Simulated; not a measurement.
**ClGaH$_{4}$Si (SMILES [SiH3][GaH][Cl]): density, localisation and related maps**

```xyz
7

Cl    1.7036    0.5330    1.1605
Ga   -0.1541   -0.5757    0.8076
Si   -0.8737   -0.4765   -1.4936
H    -2.1356   -1.2317   -1.7046
H     0.1903   -1.0533   -2.3547
H    -1.0863    0.9448   -1.8692
H    -0.7038   -1.2473    2.1054
```

Geometry: B3LYP-D3(BJ)/6-311G**.

These are results of an electronic-structure code, isolated molecule in a Gaussian basis; Kohn-Sham density functional theory, functional PBE0, not measurements.

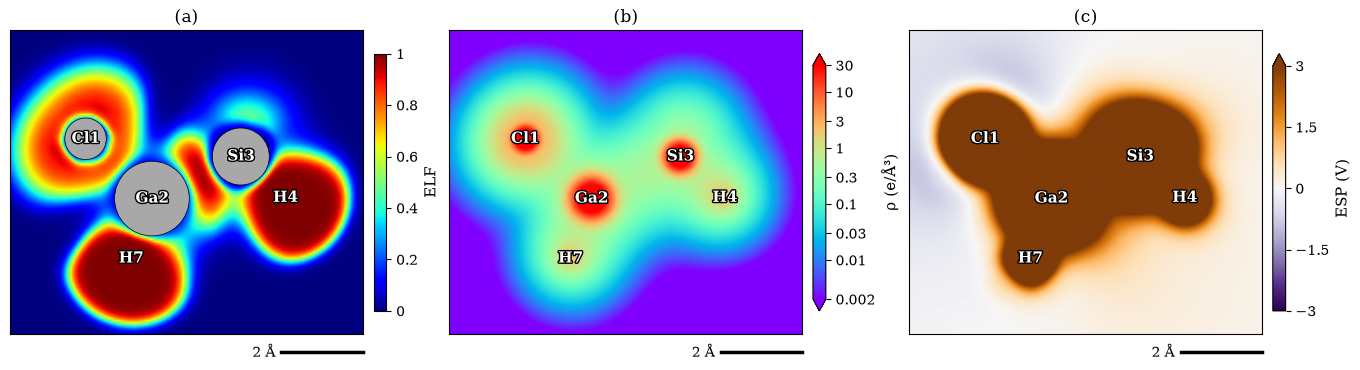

Figure 1. (a) electron localisation function; (b) electron density; (c) electrostatic potential on the plane of atoms Ga2, Si3 and H4. Grey discs cover the atomic cores in the ELF map.

### What does the map show?

- The plane passes through Cl, Ga, Si and H nuclei.
- Ga–Cl (2.19 Å): the density is about 0.67 e/Å³ at the midpoint; the ELF peaks at about 0.85 in the valence shell of Cl, 0.8 Å from its nucleus, and is about 0.60 at the midpoint.
- Ga–Si (2.41 Å): ρ is about 0.54 e/Å³ halfway; the ELF peaks at about 0.95 between the atoms (a covalent bond).
- Si–H (1.49 Å): the density is about 0.8 e/Å³ at the midpoint; the ELF climbs to about 1 towards the hydrogen, as it does in any bond to H.
- Ga–H (1.56 Å): the density is about 1 e/Å³ at the midpoint; the ELF climbs to about 1 towards the hydrogen.
- The ELF also peaks beside Cl1, away from the bonds: lone-pair regions.
- In this plane, outside the dense part of the molecule, the potential is most negative (−0.8 V) near Cl1.

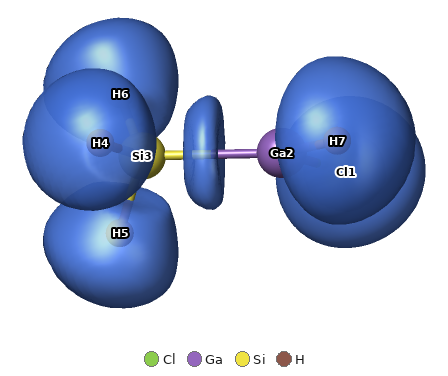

Figure 2. Isosurface of the ELF at 0.75 (blue), seen from one side. Only the valence region is drawn (cores and ρ < 0.01 e/Å³ removed).

### Describe the localisation domains.

The surface consists of one region between bonded Ga–Si atoms (shared pairs), four regions around hydrogen nuclei and one region wrapped around Cl (its valence shell).

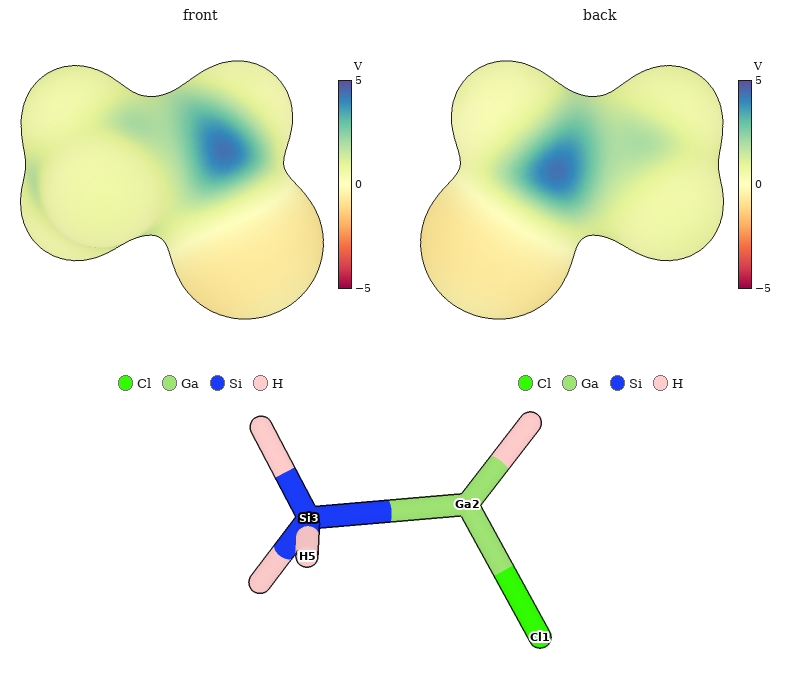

Figure 3. The electrostatic potential painted on the density surface at 0.004 e/bohr³, seen from the front and from behind; red is negative and blue positive. The bare structure is drawn below in the same view.

### Describe the electrostatic potential map.

The most negative region (about −0.8 V) lies over Cl1, the most positive (about +4.2 V) over Ga2.

### What dipole moment does the calculation give?

Its dipole moment is 2.42 D.

The run behind this (7 atoms in its input) took 5.1 s on 2 threads of Arm Neoverse V2. The command was `dft run input.yaml --threads 2 --pin off --max-ram 4350MiB --events-out events.jsonl --progress --plain --runs-dir runs`. The host was shared, so the time is rough. The program was a development build.
